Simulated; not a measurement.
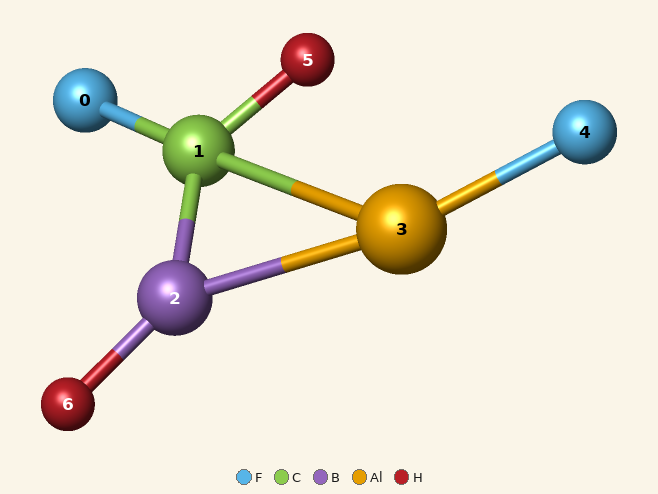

Starting geometry of the run. Atoms are numbered from 0, in the order of the input.

Input file:

```yaml
crystal:
  periodic: [false, false, false]
  atoms:
    - {symbol: F, position_ang: [0.145328, -1.264491, 1.811288]}
    - {symbol: C, position_ang: [0.019468, -0.443018, 0.746780]}
    - {symbol: B, position_ang: [0.551712, -0.719051, -0.573831]}
    - {symbol: Al, position_ang: [-0.246053, 1.035456, -1.038813]}
    - {symbol: F, position_ang: [-1.024308, 2.479407, -1.004964]}
    - {symbol: H, position_ang: [-0.549791, 0.439145, 1.093154]}
    - {symbol: H, position_ang: [1.164844, -1.595349, -1.079312]}
basis:
  gaussian: {orbitals: def2-SVP}
hamiltonian: {xc: {name: BLYP}, dispersion: d3bj}
md: {timestep: 0.5 fs, n_steps: 20, ensemble: nvt_langevin, temperature: 500, initial_velocities: maxwell_boltzmann, friction: 0.01, seed: 732}
```

Command:

```sh
dft run in.yaml --threads 2 --pin off --events-out ev --progress --plain --max-ram 4352MiB
```

Result (its end):

```
mean field -13767.38629887 eV, -505.9421146140 hartree, gradient 2.5e-5 eV, S^2 0.000000; 1 other end points of the search recorded, 0 dependent functions left out
the calculation of the forces begins
reference -13767.38659389 eV, -505.9421254555 hartree; 22, 22 occupied and 62, 62 virtual orbitals, 917 factors
md step    20: t =    10.00 fs  T =   278.6 K  F+E_penalty+E_count = -13767.63408660 eV  E_kin = 0.252065 eV  (28 SCF iters, 3 dispersion substeps)
Total energy: -13767.63438162 eV, -505.9512314867 hartree
Atom 0 at     0.155323    -1.328324     1.814423 Å, force    -0.025113    -0.423208     0.380443 eV/Å
Atom 1 at    -0.046986    -0.515683     0.761102 Å, force     0.765942     0.522660    -1.238653 eV/Å
Atom 2 at     0.560872    -0.733558    -0.595026 Å, force    -0.391634     0.418843     1.262993 eV/Å
Atom 3 at    -0.226256     1.096937    -1.047140 Å, force     0.861743    -1.673575    -0.065693 eV/Å
Atom 4 at    -1.026055     2.522819    -0.987510 Å, force    -0.569811     1.049515     0.044748 eV/Å
Atom 5 at    -0.548183     0.411930     1.124156 Å, force    -0.431160     0.000561     0.073362 eV/Å
Atom 6 at     1.361477    -1.588554    -0.885243 Å, force    -0.209968     0.105204    -0.457199 eV/Å
Dipole moment:    -0.072852     0.390683    -0.252239 e Å
```

Self-consistency was reached.

Run time: the calculation behind this (7 atoms in its input) took 23 s on 2 threads of Arm Neoverse V2. The host was shared, and the program was a development build.
